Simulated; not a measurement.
H₂O₂Si···H₂

```xyz
7

Si   -1.4812   -0.4083   -1.4310
H     0.9730   -0.0766    1.4377
H     1.4360    0.2748    1.9320
O    -1.2427    1.2029   -1.0896
H    -0.6682    1.4215   -0.3380
O    -0.5277   -1.0728   -0.2033
H    -0.4847   -2.0381   -0.1691
```

Method: RKS B3LYP-D4/def2-SVP.

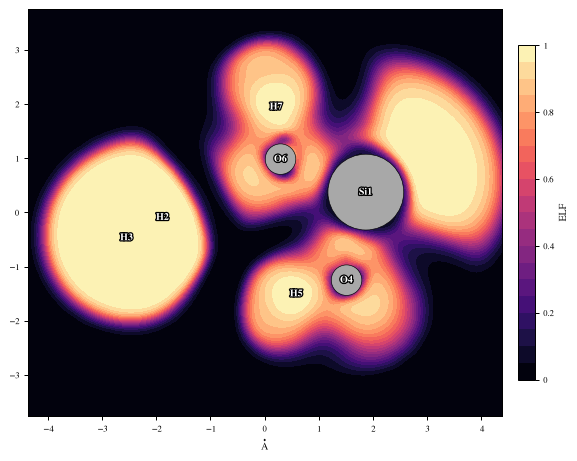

Figure 1. Electron localisation function on the molecular plane. Grey discs cover the atomic cores.

> Describe what can be read from this map.

- The section cuts through Si, H and O sites.
- O6···H2 (2.44 Å): the ELF dips to about 0.05 between them; a weak contact between the two molecules.
- Si–O (1.66 Å): the ELF peaks at about 0.85 between the atoms; a polar covalent bond.
- H–H (0.76 Å): the ELF peaks at about 1 between the atoms.
- O–H (0.97 Å): the ELF climbs to about 1 towards the hydrogen, as it does in any bond to H; an ordinary covalent bond to hydrogen.
- The ELF also peaks beside O4, O6 and Si1, away from the bonds: lone-pair regions.

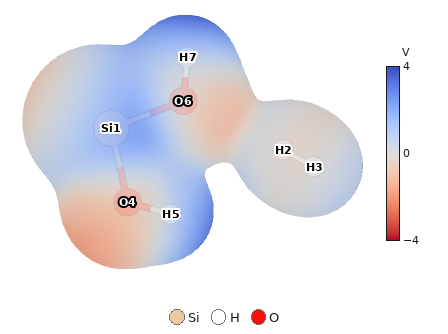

Figure 2. The electrostatic potential painted on the density surface at 0.004 e/bohr³, seen across its widest extent; red is negative and blue positive.

> Which sites attract a positive test charge, and which a negative one?

A positive charge is drawn to the negative regions and a negative charge to the positive ones. The most negative region (about −1.7 V) lies over O4, the most positive (about +3.4 V) over H7. O4 is a likely acceptor of a hydrogen bond.

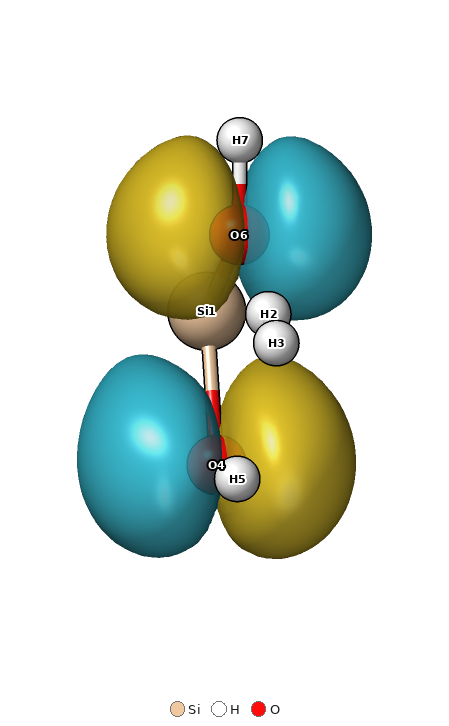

Figure 3. The HOMO−1 at ±0.1 Å⁻³ᐟ² (yellow and cyan are the two phases), seen at an oblique angle.

> Describe this orbital and give its energy.

It lies mainly on O4 (about 50 %) and O6 (about 35 %); largely a combination of lone pairs on O4 and O6. Its energy is −8.92 eV.

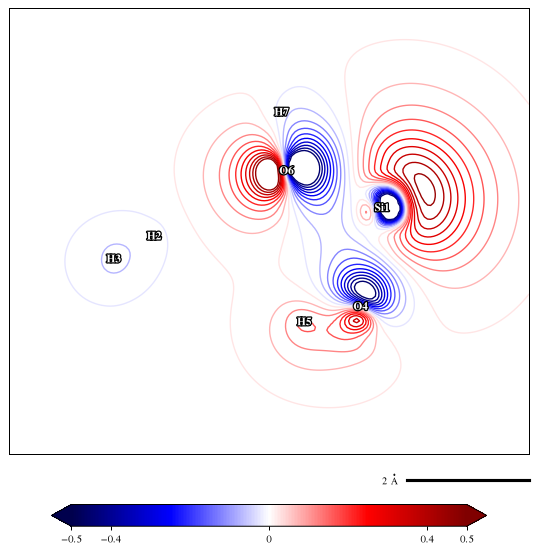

Figure 4. The HOMO on the molecular plane (values in Å⁻³ᐟ²; the overall sign is arbitrary).

> Where does this orbital lie, and at what energy?

Its weight (Hirshfeld) is mainly on Si1 (about 75 %), O6 (about 15 %) and O4 (about 5 %). Its energy is −6.92 eV.

Time and hardware: the B3LYP-D4/def2-SVP relaxation behind this (7 atoms in its input) took 51 s of wall time on one thread of Arm Neoverse V1, with a peak memory of 0.12 GiB. The command was `dft run input.yaml --threads 1 --pin off --max-ram 2048MiB --backend cpu --events-out ev --progress --plain --runs-dir out`. The host was shared, so the time is rough. The program was a development build.
